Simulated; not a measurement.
# Calculations on C₄H₁₂Si

**1. Relaxation**

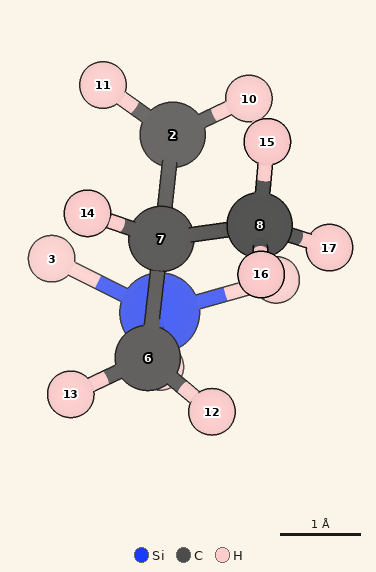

Starting structure of C₄H₁₂Si (started from a transition state, displaced along its imaginary mode). Style: ball-and-stick. Shown from a free direction.

These are results of RKS PBE0-D4/def2-TZVP, not measurements.

Input
```yaml
crystal:
  periodic: [false, false, false]
  atoms:
    - {symbol: Si, position_ang: [-0.450042, -1.201232, 1.190689]}
    - {symbol: C, position_ang: [0.768121, 0.903159, 0.881319]}
    - {symbol: H, position_ang: [1.021441, -1.424956, 1.460888]}
    - {symbol: H, position_ang: [-1.047424, -2.045631, 2.231997]}
    - {symbol: H, position_ang: [-1.426232, -0.038260, 1.180700]}
    - {symbol: C, position_ang: [-0.317043, -1.332421, -0.607059]}
    - {symbol: C, position_ang: [0.406277, 0.055802, -0.596895]}
    - {symbol: C, position_ang: [-0.367749, 1.084726, -1.416472]}
    - {symbol: H, position_ang: [0.577064, 0.695029, 1.978203]}
    - {symbol: H, position_ang: [0.259903, 1.855267, 0.754041]}
    - {symbol: H, position_ang: [1.861600, 0.968690, 0.865227]}
    - {symbol: H, position_ang: [-1.276484, -1.340861, -1.155158]}
    - {symbol: H, position_ang: [0.292035, -2.168928, -0.975934]}
    - {symbol: H, position_ang: [1.437257, -0.078265, -0.986013]}
    - {symbol: H, position_ang: [0.155103, 2.042365, -1.393301]}
    - {symbol: H, position_ang: [-0.545900, 0.818189, -2.464667]}
    - {symbol: H, position_ang: [-1.347929, 1.207227, -0.947667]}
basis:
  gaussian: {orbitals: def2-TZVP}
hamiltonian: {xc: pbe0, dispersion: d4}
relax: {f_tol: 0.005, max_steps: 200}
```

Run as
```bash
dft run in.yaml --threads 8 --pin off --events-out ev --progress --plain --max-ram 19148MiB
```

**Predict the outcome.**

The largest moves after the best rigid fit, 2.04 Å, are those of H3 and H9. By element the largest moves are H 2.04 Å, C 0.76 Å, Si 0.74 Å. Near-neighbour distances that change, for instance: Si1–C2 2.451 → 3.403 Å, Si1–C7 2.347 → 2.941 Å, C2–C7 1.742 → 1.522 Å, Si1–C6 1.807 → 1.883 Å. Bond angles that change, for instance: Si1–C6–C7 87.9° → 118.5°, H3–Si1–H5 137.7° → 107.9°, H4–Si1–C6 133.9° → 108.3°. Among other motions, groups turn about C6–C7 by about 60°, C2–C7 by about 55°. The energy falls by 254.7 kJ/mol in 26 geometry steps. The largest force component goes from 1.4 to 0.0031 eV/Å. Cost: 73 s on 8 threads of Arm Neoverse V1, with other jobs on the host.

Final geometry:

```xyz
17

Si   -1.1882   -1.2226    1.1673
C     1.4003    0.8700    0.4598
H    -0.6093   -0.7281    2.4461
H    -1.5864   -2.6433    1.3652
H    -2.4218   -0.4374    0.8902
C     0.0446   -1.1462   -0.2539
C     0.6054    0.2205   -0.6635
C    -0.4838    1.1544   -1.1706
H     2.1905    0.2086    0.8248
H     0.7573    1.1174    1.3098
H     1.8683    1.7975    0.1204
H    -0.4469   -1.6151   -1.1151
H     0.8697   -1.8161    0.0171
H     1.2988    0.0429   -1.4958
H    -0.0545    2.0877   -1.5436
H    -1.0547    0.6983   -1.9837
H    -1.1891    1.4111   -0.3747
```

After the run, drawn alike:

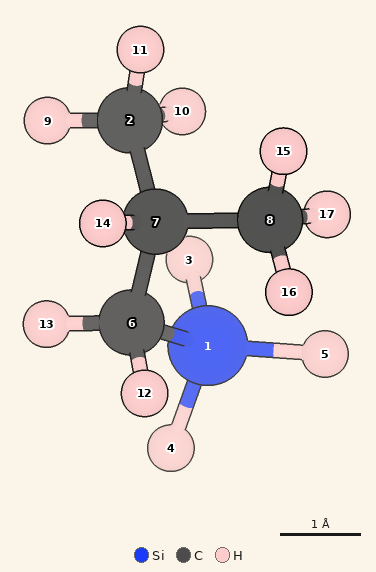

**2. Relaxation**

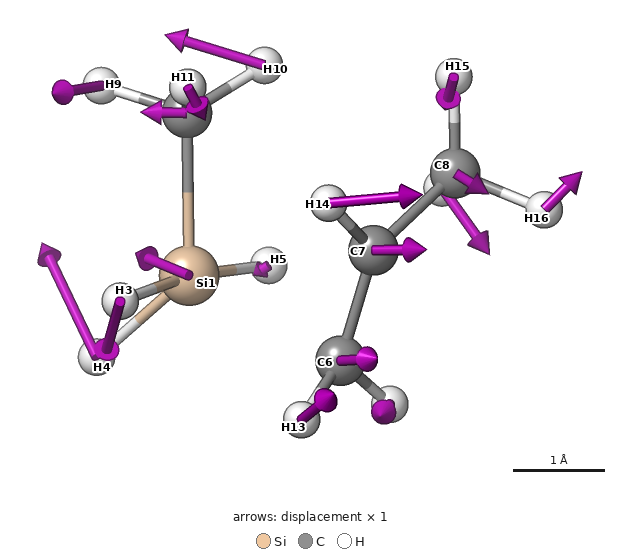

A relaxation of C₄H₁₂Si (started from a transition state, displaced along its imaginary mode). The starting structure is drawn; purple arrows show the displacements, at their true length. The two geometries are superimposed by the best rigid fit.

A ball-and-stick model, seen face on.

The calculation used an electronic-structure code, RKS PBE0-D4/def2-TZVP.

Input
```yaml
crystal:
  periodic: [false, false, false]
  atoms:
    - {symbol: Si, position_ang: [-0.197779, -0.744244, 1.155924]}
    - {symbol: C, position_ang: [0.693775, 0.832841, 1.378079]}
    - {symbol: H, position_ang: [1.142508, -1.585960, 1.242986]}
    - {symbol: H, position_ang: [-0.861357, -1.676357, 2.233787]}
    - {symbol: H, position_ang: [-1.603827, -0.034391, 0.917162]}
    - {symbol: C, position_ang: [-0.296071, -1.349920, -0.878178]}
    - {symbol: C, position_ang: [0.313106, -0.205050, -1.129131]}
    - {symbol: C, position_ang: [-0.390187, 1.061643, -1.466080]}
    - {symbol: H, position_ang: [0.701840, 0.952160, 2.471982]}
    - {symbol: H, position_ang: [0.177900, 1.696994, 0.891989]}
    - {symbol: H, position_ang: [1.737386, 0.814222, 0.982254]}
    - {symbol: H, position_ang: [-1.356482, -1.420818, -1.124261]}
    - {symbol: H, position_ang: [0.286624, -2.279304, -0.914527]}
    - {symbol: H, position_ang: [1.437248, -0.103251, -0.949325]}
    - {symbol: H, position_ang: [0.187675, 1.980696, -1.356773]}
    - {symbol: H, position_ang: [-0.627504, 0.911142, -2.528177]}
    - {symbol: H, position_ang: [-1.344854, 1.149497, -0.927811]}
basis:
  gaussian: {orbitals: def2-TZVP}
hamiltonian: {xc: pbe0, dispersion: d4}
relax: {f_tol: 0.005, max_steps: 200}
```

Run as
```bash
dft run in.yaml --threads 8 --pin off --events-out ev --progress --plain --max-ram 19148MiB
```

Question: Atoms of which element are displaced furthest, and by how much?

Answer: Hydrogen: up to 1.75 Å, against 0.99 Å for silicon.

Question: What happened in the run?

Answer: Over 28 geometry steps the energy falls by 58.3 kcal/mol. The largest force component goes from 3.1 to 0.004 eV/Å. The atom that moves furthest after the best rigid fit is H4 (1.75 Å). By element the largest moves are H 1.75 Å, Si 0.99 Å, C 0.82 Å. Some distances before and after: Si1–C6 2.125 → 3.763 Å, Si1–C7 2.403 → 3.995 Å, Si1–H3 1.585 → 1.487 Å, Si1–H4 1.572 → 1.490 Å. Bond angles that change, for instance: H3–Si1–H5 172.4° → 108.5°, C2–Si1–H4 129.4° → 110.2°, C2–Si1–H3 92.2° → 111.1°. Among other motions, groups turn about C7–C8 by about 45°. The run took 74 s on 8 threads of Arm Neoverse V1 (shared host).

**3. Reaction**

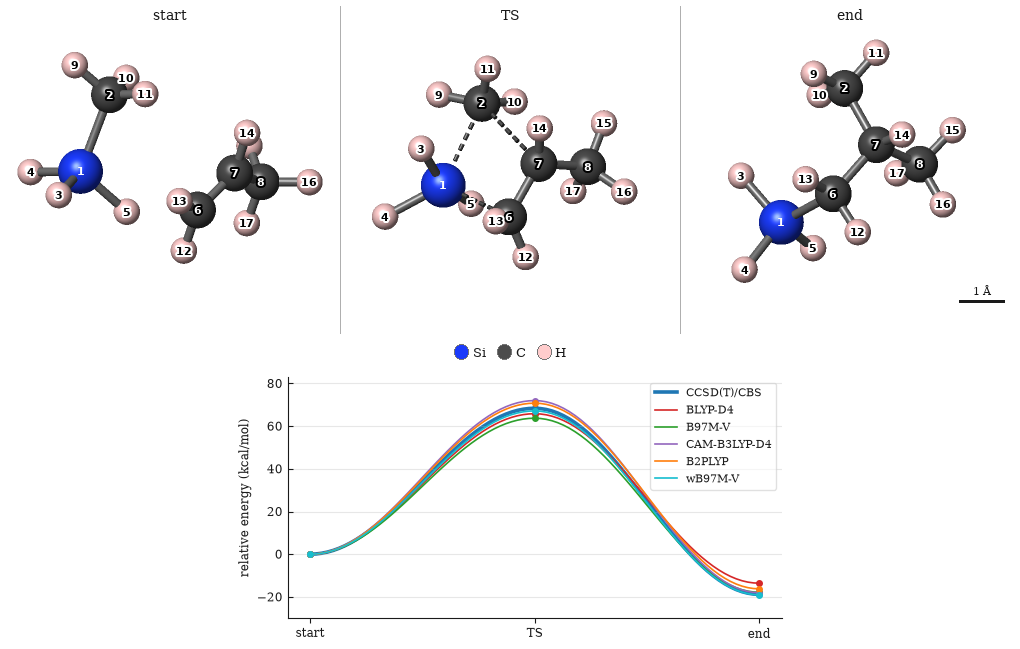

A reaction step of C$_{4}$H$_{12}$Si, with its energy diagram. The picture is a ball-and-stick view, seen at a tilt. Dashed sticks mark bonds that form or break.

Stationary points at PBE0-D4/def2-TZVP, single-point energies with CCSD(T)/CBS, BLYP-D4, B97M-V, CAM-B3LYP-D4, B2PLYP, wB97M-V (def2-TZVPP where no basis is named). The energies are electronic, without zero-point or thermal terms, and both ends are the minima reached downhill from the saddle, with any fragments still in contact. CCSD(T)/CBS stands for a frozen-core estimate: MP2 correlation extrapolated from def2-TZVPP and def2-QZVPP, CCSD(T) minus MP2 from the smaller set.

### What happens, and what does it cost?

Counted by bonded pieces, the start holds CH₆Si + C₃H₆ and the end holds C₄H₁₂Si. From the start over the saddle to the end, bonds form: Si1–C6 (3.76 → 1.95 → 1.88 Å), C2–C7 (3.77 → 2.24 → 1.52 Å). A bond breaks: Si1–C2 (1.87 → 2.12 → 3.40 Å). The saddle has one imaginary mode, 515i cm⁻¹. With CCSD(T)/CBS the barrier is 68.4 kcal/mol from the start and 87.2 kcal/mol from the end, and the end lies 18.8 kcal/mol below the start.

```
       level  barrier from the start (kcal/mol)  barrier from the end (kcal/mol)  the end less the start (kcal/mol)
 CCSD(T)/CBS                               68.4                             87.2                              −18.8
     BLYP-D4                               65.8                             79.4                              −13.6
      B97M-V                               63.7                             81.6                              −17.8
CAM-B3LYP-D4                               72.0                             90.0                              −18.0
      B2PLYP                               70.8                             87.0                              −16.2
     wB97M-V                               67.1                             86.2                              −19.1
```

Against CCSD(T)/CBS, wB97M-V comes closest on the barrier from the start (−1.2 kcal/mol) and B97M-V misses most (−4.7 kcal/mol).

Limits of the set-up: the start holds two separate molecules, 2.8 Å apart at their closest, whose relative position is a soft coordinate.

**4. Path**

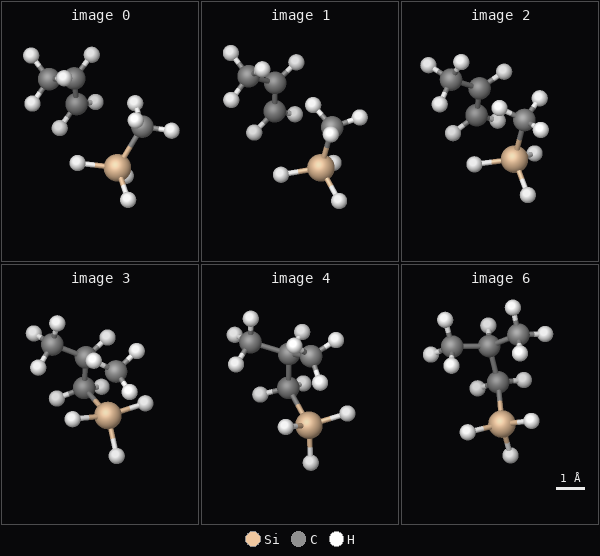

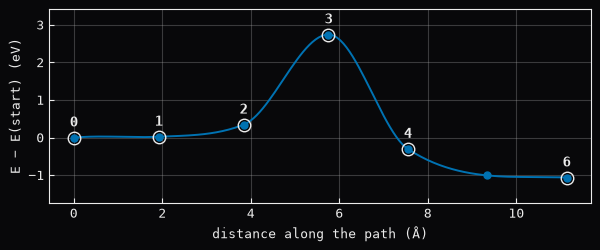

A nudged-elastic-band calculation for C4H12Si, made up at the start of CH₆Si and C3H6. Images are numbered from 0 (start) to 6 (end). Style: ball-and-stick. Shown from a free direction.

Method: RKS PBE0-D4/def2-SVP. Set-up: 5 movable images; climbing image.

> Read off the barrier and say what moves.

Forward barrier 2.74 eV, backward barrier 3.81 eV, with image 3 at the top; the reaction energy is −1.06 eV. Breaking: C–Si (1.87 → 3.40 Å). Forming: C–C (3.77 → 1.52 Å), C–Si (3.76 → 1.88 Å). The band converged in 19 iterations. The largest component of the band force went from 3.2 to 0.036 eV/Å. The climbing image converged on the top of the path. The largest force component is 0.35 eV/Å at the start and 0.24 eV/Å at the end; unless such forces sit on atoms held in place, that end is no minimum, and the barrier measured from it can be far off.

Limits of the set-up: the start holds two separate molecules, 2.8 Å apart at their closest, whose relative position is a soft coordinate.

The run took 2.9 min on 8 threads of Arm Neoverse V1 (shared host).
